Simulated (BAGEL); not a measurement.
# CH3FSSi (SMILES FC1[SiH2]S1) at HF/6-31G(d) (density fitting with qzvpp-jkfit, spherical functions)

Aim: the vertical electron affinity of CH3FSSi at HF/6-31G* (density fitting with qzvpp-jkfit, spherical functions), from 2 runs. 

The calculation is run with BAGEL 1.2.2.

30 further runs of the same task are left out: 30 set aside as unsound or not needed.

## 1. The molecule

The species is CH3FSSi (7 atoms), meant as a singlet with charge 0. As SMILES, `FC1[SiH2]S1`. Geometry: relaxed at PBE0-D4/def2-TZVP.

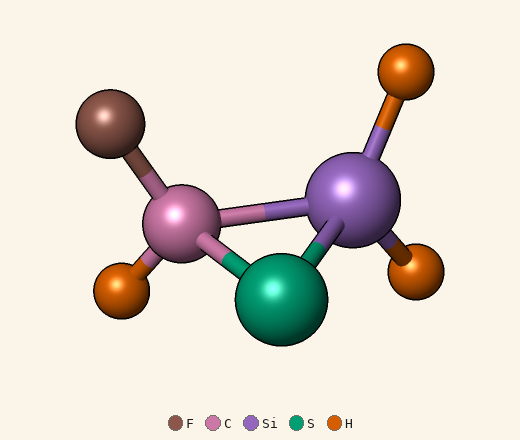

The structure, seen from a chosen angle (fluorine brown, carbon pink, silicon purple, sulfur teal, hydrogen orange).

## 2. The energy at HF/6-31G(d) (density fitting with qzvpp-jkfit, spherical functions)

The input, input.json:

```json
{ "bagel": [

{
  "title": "molecule",
  "basis": "6-31gs.json",
  "df_basis": "qzvpp-jkfit",
  "angstrom": true,
  "geometry": [
    { "atom": "F", "xyz": [      -1.909000,       0.103100,       0.435700 ] },
    { "atom": "C", "xyz": [      -0.813100,       0.144100,      -0.378100 ] },
    { "atom": "Si", "xyz": [       0.883100,      -0.025600,       0.355100 ] },
    { "atom": "S", "xyz": [      -0.085400,      -1.497300,      -0.777900 ] },
    { "atom": "H", "xyz": [      -1.031700,       0.735800,      -1.262900 ] },
    { "atom": "H", "xyz": [       0.977500,      -0.211900,       1.817300 ] },
    { "atom": "H", "xyz": [       2.039800,       0.683800,      -0.235000 ] }
  ]
},

{
  "title": "hf"
},

{
  "title": "print",
  "file": "orbitals.molden",
  "orbitals": true
}

]}
```

The basis set 6-31G* is read from a file made from the Basis Set Exchange's data (not shown).

Command:

```
BAGEL_NUM_THREADS=1 BAGEL input.json > input.out
```

The program printed:

```text
* using 1 threads per process

  ===============================================================
  ===============================================================

  *** Geometry ***

  { "atom" : "F", "xyz" : [     -3.607487,      0.194831,      0.823354 ] },
  { "atom" : "C", "xyz" : [     -1.536536,      0.272310,     -0.714505 ] },
  { "atom" : "Si", "xyz" : [      1.668817,     -0.048377,      0.671042 ] },
  { "atom" : "S", "xyz" : [     -0.161383,     -2.829487,     -1.470018 ] },
  { "atom" : "H", "xyz" : [     -1.949630,      1.390460,     -2.386535 ] },
  { "atom" : "H", "xyz" : [      1.847207,     -0.400433,      3.434199 ] },
  { "atom" : "H", "xyz" : [      3.854663,      1.292195,     -0.444086 ] },

  Number of auxiliary basis functions:      462

  Since a DF basis is specified, we compute 2- and 3-index integrals:
    o Being stored without compression. Storage requirement is 0.018 GB

  Number of basis functions:       70
  Number of electrons      :       48

    * METHOD: MOLECULE                             0.21

  *** RHF ***

  === Nuclear Repulsion ===
   213.4406715523

      * DIIS with orbital gradients will be used.

  === RHF iteration (6-31gs.json) ===
      0       -825.31764369          0.01633244           0.06
      1       -825.40695585          0.00981983           0.05
      2       -825.44132907          0.00161404           0.05
      3       -825.44303846          0.00042594           0.05
      4       -825.44315263          0.00013001           0.05
      5       -825.44317407          0.00004201           0.05
      6       -825.44317630          0.00001519           0.05
      7       -825.44317654          0.00000450           0.05
      8       -825.44317657          0.00000143           0.05
      9       -825.44317657          0.00000053           0.05
     10       -825.44317657          0.00000018           0.05
     11       -825.44317657          0.00000006           0.05
     12       -825.44317657          0.00000003           0.06
     13       -825.44317657          0.00000001           0.05
    * SCF iteration converged.

    * Permanent dipole moment:
           (   -0.900083,    -0.736438,    -0.075810) a.u.

    * METHOD: HF                                   0.91

    * METHOD: PRINT                                0.01

  ===============================================================
```

Wall time 1.3 s (1 thread of Arm Neoverse V1, shared host); peak memory 0.098 GiB.

## 3. The doublet anion

The input, input.json:

```json
{ "bagel" : [

{
  "title" : "molecule",
  "basis" : "6-31gs.json",
  "df_basis" : "qzvpp-jkfit",
  "angstrom" : true,
  "geometry" : [
    { "atom" : "F", "xyz" : [      -1.909000,       0.103100,       0.435700 ] },
    { "atom" : "C", "xyz" : [      -0.813100,       0.144100,      -0.378100 ] },
    { "atom" : "Si", "xyz" : [       0.883100,      -0.025600,       0.355100 ] },
    { "atom" : "S", "xyz" : [      -0.085400,      -1.497300,      -0.777900 ] },
    { "atom" : "H", "xyz" : [      -1.031700,       0.735800,      -1.262900 ] },
    { "atom" : "H", "xyz" : [       0.977500,      -0.211900,       1.817300 ] },
    { "atom" : "H", "xyz" : [       2.039800,       0.683800,      -0.235000 ] }
  ]
},

{ "title" : "uhf", "charge" : -1, "nopen" : 1 },

{ "title" : "print", "file" : "orbitals.molden", "orbitals" : true }

]}
```

The basis set 6-31G* is read from a file made from the Basis Set Exchange's data (not shown).

Command:

```
BAGEL_NUM_THREADS=1 BAGEL input.json > input.out
```

The program printed:

```text
* using 1 threads per process

  ===============================================================
  ===============================================================

  *** Geometry ***

  { "atom" : "F", "xyz" : [     -3.607487,      0.194831,      0.823354 ] },
  { "atom" : "C", "xyz" : [     -1.536536,      0.272310,     -0.714505 ] },
  { "atom" : "Si", "xyz" : [      1.668817,     -0.048377,      0.671042 ] },
  { "atom" : "S", "xyz" : [     -0.161383,     -2.829487,     -1.470018 ] },
  { "atom" : "H", "xyz" : [     -1.949630,      1.390460,     -2.386535 ] },
  { "atom" : "H", "xyz" : [      1.847207,     -0.400433,      3.434199 ] },
  { "atom" : "H", "xyz" : [      3.854663,      1.292195,     -0.444086 ] },

  Number of auxiliary basis functions:      462

  Since a DF basis is specified, we compute 2- and 3-index integrals:
    o Being stored without compression. Storage requirement is 0.018 GB

  Number of basis functions:       70
  Number of electrons      :       48

    * METHOD: MOLECULE                             0.21

  *** Open-shell HF ***

  === Nuclear Repulsion ===
   213.4406715523

      * DIIS with orbital gradients will be used.

  === UHF iteration (6-31gs.json) ===
      0       -825.16404743          0.03151159           0.11
      1       -825.28032378          0.02103694           0.10
      2       -825.32143590          0.01144743           0.10
      3       -825.34184516          0.00203747           0.11
      4       -825.35235073          0.00155686           0.10
      5       -825.35605105          0.00129181           0.11
      6       -825.36574350          0.00073965           0.10
      7       -825.36723382          0.00062996           0.11
      8       -825.36980170          0.00064404           0.11
      9       -825.37019520          0.00026705           0.11
     10       -825.37048130          0.00011298           0.11
     11       -825.37057321          0.00005306           0.11
     12       -825.37058495          0.00001841           0.11
     13       -825.37058628          0.00000820           0.11
     14       -825.37058653          0.00000375           0.11
     15       -825.37058662          0.00000174           0.11
     16       -825.37058664          0.00000105           0.10
     17       -825.37058665          0.00000051           0.11
     18       -825.37058665          0.00000029           0.11
     19       -825.37058665          0.00000011           0.11
     20       -825.37058665          0.00000006           0.11
     21       -825.37058665          0.00000004           0.11
     22       -825.37058665          0.00000002           0.11
     23       -825.37058665          0.00000001           0.11
     24       -825.37058665          0.00000001           0.10
    * SCF iteration converged.

    * S^2 (UHF) is 0.7616

    * Permanent dipole moment:
           (    0.734187,    -0.258650,     0.483704) a.u.

    * METHOD: UHF                                  2.83

    * METHOD: PRINT                                0.01

  ===============================================================
```

It took 3.3 s on 1 thread of Arm Neoverse V1, shared host; peak memory 0.098 GiB.

## 4. Outcome

Level: HF/6-31G* (density fitting with qzvpp-jkfit, spherical functions).

```
                                         quantity          value
                    singlet CH3FSSi: total energy  -825.44318 Eh
                   singlet CH3FSSi: dipole moment         2.96 D
                     singlet CH3FSSi: HOMO energy      -10.18 eV
                     singlet CH3FSSi: LUMO energy        2.48 eV
                   singlet CH3FSSi: HOMO–LUMO gap       12.66 eV
                      doublet anion: total energy  -825.37059 Eh
                              doublet anion: ⟨S²⟩          0.762
vertical electron affinity (to the doublet anion)      -1.975 eV
```

What this shows: The anion lies 1.98 eV (191 kJ/mol) above the neutral: the electron isn't bound at this level, and such a value depends on the basis. Without diffuse functions anions come out too high. Hartree–Fock misses the correlation that binds many anions.
